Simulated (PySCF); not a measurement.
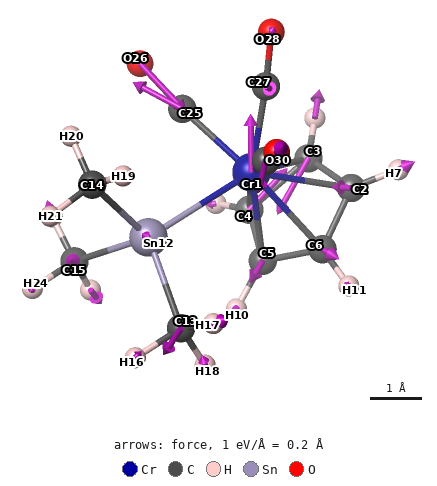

Starting geometry of C11H14CrO3Sn with the computed forces as purple arrows. A ball-and-stick model, seen from a free direction.

The start comes from GFN2-xTB. Its atoms were then displaced at random by about 0.03 Å.

These are results of PySCF 2.14.0, density-fitted response routines, PBE0-D3(BJ)/def2-SVP geometry optimisation, gas phase, not measurements. 

What follows when this structure is relaxed?

It isn't relaxed: the largest force vector, on an O atom, is 6.79 eV/Å. The final displacements have little in common with the starting forces (cosine between the two patterns 0.22). The largest move after the best rigid fit is that of an O atom, 0.72 Å. Largest moves by element: O 0.72 Å, C 0.39 Å, H 0.35 Å, Cr 0.15 Å, Sn 0.09 Å. Among the contacts that change: C–C 1.850 → 2.390 Å, C–C 1.907 → 2.388 Å, C–C 1.563 → 1.418 Å, Cr–Sn 2.587 → 2.728 Å. Among the angles between lasting bonds that change: Cr–C–H 134.8° → 124.1°, Cr–C–H 132.6° → 123.4°, C–C–H 135.1° → 126.0°. After 9 geometry steps the energy has fallen by 68.5 kcal/mol. The run took 14 min on 2 threads of Intel(R) Xeon(R) Platinum 8259CL CPU @ 2.50GHz (shared host).
